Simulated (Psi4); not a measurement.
**CH3NaS (SMILES C[S][Na]): wB97X-D/def2-QZVPP (density fitting, sweep point 6)**

Aim: the vertical electron affinity of CH3NaS at wB97X-D/def2-QZVPP (density fitting, sweep point 6), from 2 runs. 

Program for the calculation: Psi4 1.11.

## Step 1: Starting point

The species is CH3NaS (6 atoms), meant as a singlet with charge 0. As SMILES, `C[S][Na]`. The shape is that of a PBE0-D4/def2-TZVP optimisation.

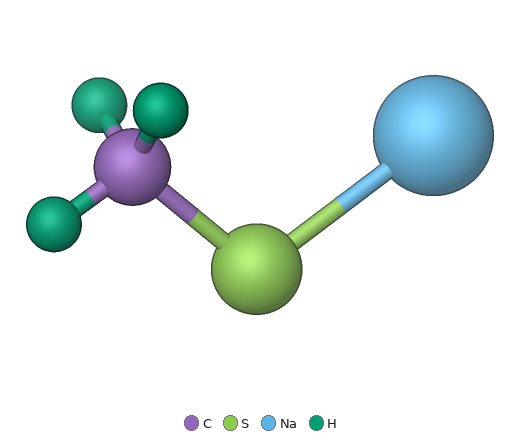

Viewed from a chosen angle; carbon purple, sulfur green, sodium blue, hydrogen teal.

## Step 2: A single-point energy at wB97X-D/def2-QZVPP (density fitting, sweep point 6)

calc.dat

```
memory 1600 mb

molecule {
  0 1
  C     -0.78064586     0.62682216    -0.74058367
  S     -0.31917474    -2.31000121     0.99607464
  Na     3.84615958    -2.04657339     3.12088269
  H     -2.61859349     0.55312284    -1.67599810
  H      0.65176654     0.90083244    -2.20153094
  H     -0.77951203     2.27579717     0.50115537
  units bohr
  symmetry c1
}

set {
  basis def2-QZVPP
  reference rks
  puream true
  scf_type df
  dft_radial_points 99
  dft_spherical_points 590
}

energy_value, wavefunction = energy('wb97x-d', return_wfn=True)
```

Command:

```sh
$ psi4 calc.dat calc.out -n 1
```

calc.out:

```text
[...]
  Running in c1 symmetry.
[...]
  Nuclear repulsion =  100.027039382486564
[...]
  Multiplicity = 1
[...]
  Nalpha       = 18
  Nbeta        = 18
[...]
    Number of basis functions: 275
[...]
   @DF-RKS iter   1:  -600.25138175447432   -4.73861e-01   2.39407e-03 DIIS/ADIIS
[...]
   @DF-RKS iter   8:  -600.44635623419344   -2.19590e-07   4.80690e-07 DIIS
[...]
    Orbital Energies [Eh]
    ---------------------
    Doubly Occupied:
       1A    -88.909842     2A    -38.635279     3A    -10.258274
       4A     -7.945505     5A     -5.894476     6A     -5.888395
       7A     -5.887374     8A     -2.351603     9A     -1.270745
      10A     -1.270061    11A     -1.267861    12A     -0.792840
      13A     -0.637514    14A     -0.459428    15A     -0.458202
      16A     -0.370523    17A     -0.251556    18A     -0.238594
[...]
  @DF-RKS Final Energy:  -600.44635623419344
   => Energetics <=
    Nuclear Repulsion Energy =            100.0270393824865636
    One-Electron Energy =               -1032.3142776914764909
    Two-Electron Energy =                 365.4499563504280104
    DFT Exchange-Correlation Energy =     -33.6074218047187188
    Empirical Dispersion Energy =          -0.0016524709128088
    VV10 Nonlocal Energy =                  0.0000000000000000
    Total Energy =                       -600.4463562341934448
[...]
 Multipole Moments:
 ------------------------------------------------------------------------------------
     Multipole            Electronic (a.u.)      Nuclear  (a.u.)        Total (a.u.)
 ------------------------------------------------------------------------------------
 L = 1.  Multiply by 2.5417464519 to convert [e a0] to [Debye]
 Dipole X            :          7.2090511           -4.2214471            2.9876040
 Dipole Y            :         -3.9920249            4.4087439            0.4167190
 Dipole Z            :          5.9286871           -4.5197558            1.4089313
 Magnitude           :                                                    3.3293423
[...]
```

Wall time 31 s (1 thread of AMD EPYC 9R45 (Zen 5), shared host); peak memory 1.4 GiB.

## Step 3: The doublet anion

calc.in

```
memory 1.6 GB

molecule molecule1 {
  -1 2
  C     -0.78064586     0.62682216    -0.74058367
  S     -0.31917474    -2.31000121     0.99607464
  Na     3.84615958    -2.04657339     3.12088269
  H     -2.61859349     0.55312284    -1.67599810
  H      0.65176654     0.90083244    -2.20153094
  H     -0.77951203     2.27579717     0.50115537
  units bohr
  symmetry c1
}

set {
  basis                def2-QZVPP
  reference            uks
  puream               true
  scf_type             df
  dft_radial_points    99
  dft_spherical_points 590
  maxiter              150
}

energy_value, wavefunction = energy('wb97x-d', return_wfn=True)
```

Command:

```sh
$ psi4 -i calc.in -o calc.out -n 1
```

calc.out:

```text
[...]
  Running in c1 symmetry.
[...]
  Nuclear repulsion =  100.027039382486564
[...]
  Multiplicity = 2
[...]
  Nalpha       = 19
  Nbeta        = 18
[...]
    Number of basis functions: 275
[...]
   @DF-UKS iter   1:  -599.81004951732677   -3.25292e-02   3.40144e-03 DIIS/ADIIS
[...]
   @DF-UKS iter  13:  -600.46678031394231   -9.32359e-07   5.20999e-07 DIIS
[...]
   @S^2 Observed:                7.507530109E-01
[...]
    Orbital Energies [Eh]
    ---------------------
    Alpha Occupied:
       1A    -88.789711     2A    -38.459935     3A    -10.152896
       4A     -7.825791     5A     -5.775113     6A     -5.768210
       7A     -5.767760     8A     -2.176315     9A     -1.095714
      10A     -1.095113    11A     -1.092838    12A     -0.683867
      13A     -0.525303    14A     -0.354163    15A     -0.353434
      16A     -0.257602    17A     -0.134826    18A     -0.122842
      19A     -0.022029
    Alpha Virtual:
      20A      0.114655    21A      0.118904    22A      0.132281
      23A      0.145848    24A      0.203920    25A      0.207534
[...]
  @DF-UKS Final Energy:  -600.46678031394231
   => Energetics <=
    Nuclear Repulsion Energy =            100.0270393824865636
    One-Electron Energy =               -1037.0437405872539784
    Two-Electron Energy =                 370.1845942473650553
    DFT Exchange-Correlation Energy =     -33.6330208856272037
    Empirical Dispersion Energy =          -0.0016524709128088
    VV10 Nonlocal Energy =                  0.0000000000000000
    Total Energy =                       -600.4667803139424223
[...]
 Multipole Moments:
 ------------------------------------------------------------------------------------
     Multipole            Electronic (a.u.)      Nuclear  (a.u.)        Total (a.u.)
 ------------------------------------------------------------------------------------
 L = 1.  Multiply by 2.5417464519 to convert [e a0] to [Debye]
 Dipole X            :          1.8559514           -4.2214471           -2.3654956
 Dipole Y            :         -3.7228435            4.4087439            0.6859003
 Dipole Z            :          2.8895235           -4.5197558           -1.6302323
 Magnitude           :                                                    2.9535887
[...]
```

Run time: 82 s. Hardware: 1 thread of AMD EPYC 9R45 (Zen 5), shared host; peak memory 1.4 GiB.

## Step 4: Results

Level: wB97X-D/def2-QZVPP (density fitting, sweep point 6).

| quantity | value |
| --- | --- |
| singlet CH3NaS: total energy | -600.44636 Eh |
| singlet CH3NaS: dipole moment | 8.46 D |
| singlet CH3NaS: HOMO energy | -6.49 eV |
| singlet CH3NaS: LUMO energy | -0.35 eV |
| singlet CH3NaS: HOMO–LUMO gap | 6.15 eV |
| singlet CH3NaS: dispersion energy | -4.34 kJ/mol |
| doublet anion: total energy | -600.46678 Eh |
| doublet anion: HOMO energy (highest over α and β) | -0.60 eV |
| doublet anion: LUMO energy (lowest over α and β) | 3.12 eV |
| doublet anion: dispersion energy | -4.34 kJ/mol |
| doublet anion: ⟨S²⟩ | 0.751 |
| vertical electron affinity (to the doublet anion) | 0.556 eV |

What this shows: At fixed nuclei the extra electron is bound by 0.56 eV (53.6 kJ/mol). The basis has no diffuse functions, so the error can be as large as this value.
